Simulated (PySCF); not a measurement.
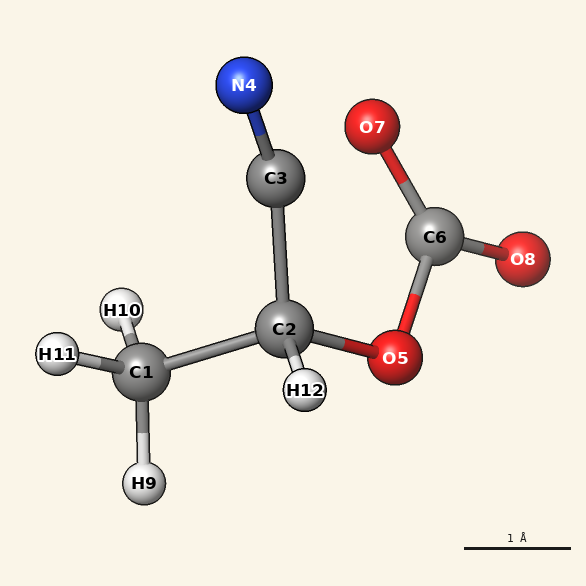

Atoms carry their numbers in the input. The species has charge −1 and is a spin singlet. Geometry: an end point of a reaction path computed with GFN2-xTB.

List the bonds and their lengths.

| bond | length (Å) | order |
| --- | --- | --- |
| C1–C2 | 1.538 | single |
| C1–H9 | 1.089 | single |
| C1–H10 | 1.088 | single |
| C1–H11 | 1.089 | single |
| C2–C3 | 1.477 | single |
| C2–O5 | 1.399 | single |
| C2–H12 | 1.103 | single |
| C3–N4 | 1.158 | triple |
| O5–C6 | 1.436 | single |
| C6–O7 | 1.240 | delocalised |
| C6–O8 | 1.212 | delocalised |

Cost: the PBE0/pcSseg-1 NMR shielding run behind this (12 atoms in its input) took 14 s of wall time on one thread of Arm Neoverse V2, with a peak memory of 0.74 GiB. The host was shared with other jobs.
